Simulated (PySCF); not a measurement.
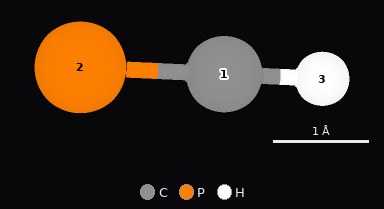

*The structure as given in the input (ball-and-stick view, seen at a tilt; atoms are numbered from 1 in the order of the input).*

Bond lengths as drawn: C–H 1.06 Å and C–P 1.55 Å.

# Geometry relaxation of CHP

System: CHP (methylidynephosphane), SMILES C#P.
Method: HF/3-21G, RHF (PySCF 2.14.0).

The geometry comes from this level: GFN2-xTB symmetrised. Figures and captions count atoms from 1; the log counts them from 0 in places.

Log
```
#|     Arguments passed to driver run_optimizer():      |#
customengine              <pyscf.geomopt.geometric_solver.PySCFEngine object>
maxiter                   80
----------------------------------------------------------
Custom engine selected.
Bonds will be generated from interatomic distances less than 1.20 times sum of covalent radii
9 internal coordinates being used (instead of 9 Cartesians)
Internal coordinate system (atoms numbered from 1):
Distance 1-2
Distance 1-3
LinearAngleX 2-1-3
LinearAngleY 2-1-3
Translation-X 1-3
Translation-Y 1-3
Translation-Z 1-3
Rotation-A 1-3
Rotation-B 1-3
Rotation-C 1-3
<class 'geometric.internal.Distance'> : 2
<class 'geometric.internal.LinearAngle'> : 2
<class 'geometric.internal.TranslationX'> : 1
<class 'geometric.internal.TranslationY'> : 1
<class 'geometric.internal.TranslationZ'> : 1
<class 'geometric.internal.RotationA'> : 1
<class 'geometric.internal.RotationB'> : 1
<class 'geometric.internal.RotationC'> : 1
> ===== Optimization Info: ====
> Job type: Energy minimization
> Maximum number of optimization cycles: 80
> Initial / maximum trust radius (Angstrom): 0.100 / 0.300
> Convergence Criteria:
> Will converge when all 5 criteria are reached:
>  |Delta-E| < 1.00e-06
>  RMS-Grad  < 3.00e-04
>  Max-Grad  < 4.50e-04
>  RMS-Disp  < 1.20e-03
>  Max-Disp  < 1.80e-03
> === End Optimization Info ===

Geometry optimization cycle 1
Cartesian coordinates (Angstrom)
 Atom        New coordinates             dX        dY        dZ
   C   0.000000   0.000000  -0.163667    0.000000  0.000000  0.000000
   P   0.000000   0.000000   1.383208    0.000000  0.000000  0.000000
   H   0.000000   0.000000  -1.219541    0.000000  0.000000  0.000000

WARN: Mole.unit (angstrom) is changed to Bohr

converged SCF energy = -377.171029707657
--------------- RHF_Scanner gradients ---------------
         x                y                z
0 C    -0.0000000000     0.0000000000    -0.0004190506
1 P     0.0000000000    -0.0000000000    -0.0007108463
2 H     0.0000000000    -0.0000000000     0.0011298969
----------------------------------------------
cycle 1: E = -377.171029708  dE = -377.171  norm(grad) = 0.00139913
Step    0 : Gradient = 8.078e-04/1.130e-03 (rms/max) Energy = -377.1710297077
Hessian Eigenvalues: 5.00000e-02 5.00000e-02 5.00000e-02 ... 1.60000e-01 3.90741e-01 6.30342e-01

Geometry optimization cycle 2
Cartesian coordinates (Angstrom)
 Atom        New coordinates             dX        dY        dZ
   C   0.000000  -0.000000  -0.163356    0.000000 -0.000000  0.000311
   P  -0.000000   0.000000   1.384116   -0.000000  0.000000  0.000908
   H   0.000000  -0.000000  -1.220760    0.000000 -0.000000 -0.001219
converged SCF energy = -377.171031522459
--------------- RHF_Scanner gradients ---------------
         x                y                z
0 C     0.0000000000    -0.0000000000     0.0001193177
1 P    -0.0000000000     0.0000000000     0.0000220188
2 H     0.0000000000     0.0000000000    -0.0001413365
----------------------------------------------
cycle 2: E = -377.171031522  dE = -1.8148e-06  norm(grad) = 0.000186273
Step    1 : Displace = 8.958e-04/1.219e-03 (rms/max) Trust = 1.000e-01 (=) Grad = 1.075e-04/1.413e-04 (rms/max) E (change) = -377.1710315225 (-1.815e-06) Quality = 0.892
Hessian Eigenvalues: 5.00000e-02 5.00000e-02 5.00000e-02 ... 1.60000e-01 4.35426e-01 6.25923e-01

Geometry optimization cycle 3
Cartesian coordinates (Angstrom)
 Atom        New coordinates             dX        dY        dZ
   C   0.000000  -0.000000  -0.163408   -0.000000  0.000000 -0.000052
   P   0.000000   0.000000   1.384048    0.000000  0.000000 -0.000068
   H  -0.000000  -0.000000  -1.220641   -0.000000 -0.000000  0.000119
converged SCF energy = -377.171031545492
--------------- RHF_Scanner gradients ---------------
         x                y                z
0 C     0.0000000000    -0.0000000000    -0.0000069601
1 P     0.0000000000     0.0000000000     0.0000053670
2 H    -0.0000000000     0.0000000000     0.0000015931
----------------------------------------------
cycle 3: E = -377.171031545  dE = -2.30331e-08  norm(grad) = 8.93231e-06
```

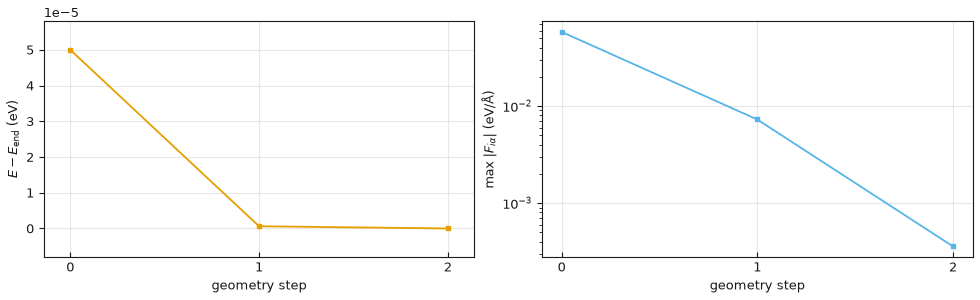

*Progress of the relaxation, step by step (steps are counted from 0).*

Over 2 geometry steps the energy falls by next to nothing (0.0 eV). Largest force component: 0.058 eV/Å at the start, 0.00036 eV/Å at the end. No atom moves by more than 0.005 Å after the best rigid fit.

```
Step    2 : Displace = 8.475e-05/1.195e-04 (rms/max) Trust = 1.414e-01 (+) Grad = 5.157e-06/6.960e-06 (rms/max) E (change) = -377.1710315455 (-2.303e-08) Quality = 0.993
Hessian Eigenvalues: 5.00000e-02 5.00000e-02 5.00000e-02 ... 1.60000e-01 4.35426e-01 6.25923e-01
Converged! =D

converged: True
C           0.00000000       -0.00000000       -0.16340759
P           0.00000000        0.00000000        1.38404815
H          -0.00000000       -0.00000000       -1.22064057
converged SCF energy = -377.171031545492
Final energy -377.17103154549204
Mode                                 0                   1                   2
Irrep
Freq [cm^-1]                      846.0717            846.0717           1389.6884
Reduced mass [au]                   1.2377              1.2377              7.0278
Force const [Dyne/A]                0.5220              0.5220              7.9966
Char temp [K]                    1217.3087           1217.3087           1999.4522
Normal mode                   x     y     z       x     y     z       x     y     z
       0   C                 0.13  0.00 -0.00    0.00 -0.13  0.00    0.00  0.00  0.23
       1   P                -0.02 -0.00  0.00   -0.00  0.02 -0.00   -0.00 -0.00 -0.10
       2   H                -0.89 -0.01  0.00   -0.01  0.89 -0.00    0.00  0.00  0.28
Mode                                 3
Irrep
Freq [cm^-1]                     3576.4612
Reduced mass [au]                   1.1147
Force const [Dyne/A]                8.4005
Char temp [K]                    5145.7314
Normal mode                   x     y     z
       0   C                 0.00  0.00  0.09
       1   P                -0.00 -0.00 -0.01
       2   H                -0.00 -0.00 -0.94
temperature 298.1500 [K]
pressure 101325.00 [Pa]
Rotational constants [GHz] inf 19.91827 19.91827
Symmetry number 1
Zero-point energy (ZPE) 0.01517 [Eh]   39825.436 [J/mol]
                           tot       elec      trans        rot        vib
Entropy [J/mol/K]       213.526      0.000    155.939     56.062      1.525
Cv [J/mol/K]             26.080      0.000     12.472      8.314      5.294
Cp [J/mol/K]             34.394      0.000     20.786      8.314      5.294
Internal energy [J/mol]                      3718.434   2478.956  40192.919
Internal energy [Eh]   -377.15336  -377.17103
Enthalpy [J/mol]                             6197.391   2478.956  40192.919
Enthalpy [Eh]          -377.15242
Gibbs free energy [J/mol]                  -40295.825 -14235.830  39738.103
Gibbs free energy [Eh] -377.17667
```

Trajectory as extended XYZ (Å, eV, eV/Å), 3 frames, from step=0 to step=2
```
3
Properties=species:S:1:pos:R:3:forces:R:3 step=0 energy=-10263.34657
C     0.0000    0.0000   -0.1637    0.0000   0.0000   0.0215
P     0.0000    0.0000    1.3832    0.0000   0.0000   0.0366
H     0.0000    0.0000   -1.2195    0.0000   0.0000  -0.0581
3
Properties=species:S:1:pos:R:3:forces:R:3 step=1 energy=-10263.34662
C     0.0000    0.0000   -0.1634    0.0000   0.0000  -0.0061
P     0.0000    0.0000    1.3841    0.0000   0.0000  -0.0011
H     0.0000    0.0000   -1.2208    0.0000   0.0000   0.0073
3
Properties=species:S:1:pos:R:3:forces:R:3 step=2 energy=-10263.34662
C     0.0000    0.0000   -0.1634    0.0000   0.0000   0.0004
P     0.0000    0.0000    1.3840    0.0000   0.0000  -0.0003
H     0.0000    0.0000   -1.2206    0.0000   0.0000  -0.0001
```

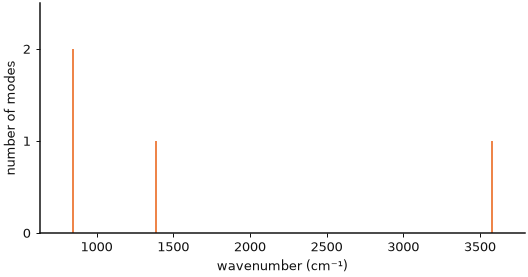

*Harmonic vibrational wavenumbers from the force constants; neighbouring modes closer than 12 cm⁻¹ are counted in one stick.*

4 modes from 846 to 3576 cm⁻¹, none imaginary.

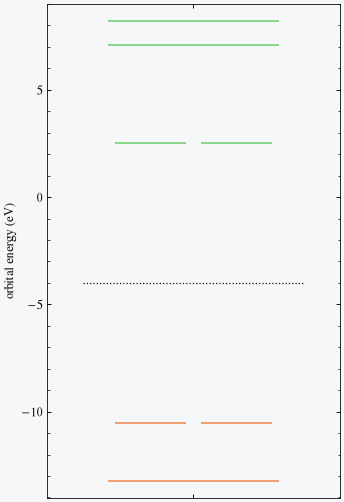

*Orbital energies near the frontier; the dotted line parts filled from empty levels, and levels within 0.02 eV of each other stand side by side.*

Highest filled −10.51 eV, lowest empty 2.51 eV, 13.02 eV apart.

The run was set up as follows.

Input (job.py)
```python
from pyscf import gto, symm
from pyscf.hessian import thermo
from pyscf.geomopt.geometric_solver import kernel as optimise

mol = gto.M(
    atom='''
C      0.000000     0.000000    -0.163667
P      0.000000     0.000000     1.383208
H      0.000000     0.000000    -1.219541
''',
    spin=0,
    charge=0,
    basis='3-21g',
    max_memory=1860,
    verbose=3,
)

mf = mol.RHF()
mf.conv_tol = 1e-10
converged, mol_eq = optimise(mf, maxsteps=80)
print('converged:', converged)
print(mol_eq.tostring())

mf.reset(mol_eq)
mol = mol_eq
mf.kernel()
energy = mf.e_tot
print('Final energy', energy)
hess = mf.Hessian().kernel()
modes = thermo.harmonic_analysis(mol, hess)
thermo.dump_normal_mode(mol, modes)
symm.geom.TOLERANCE = 1e-3  # for the symmetry number
th = thermo.thermo(mf, modes['freq_au'], 298.15, 101325)
thermo.dump_thermo(mol, th)
```

Launched with:
```bash
OMP_NUM_THREADS=1 python job.py
```

Key numbers

| quantity | value |
| --- | --- |
| outcome | converged |
| total energy | −377.171032 hartree |
| basis functions | 24 |
| HOMO | −10.51 eV |
| LUMO | 2.51 eV |
| zero-point energy | 0.015169 hartree |
| dipole moment | 0.87 D |
| wavenumbers, lowest and highest | 846 and 3576 cm⁻¹ |
| hardware | 1 thread of Arm Neoverse V1, 24 GiB of memory available, shared host |
| wall time | 1.6 s |
| peak memory | 0.13 GiB |
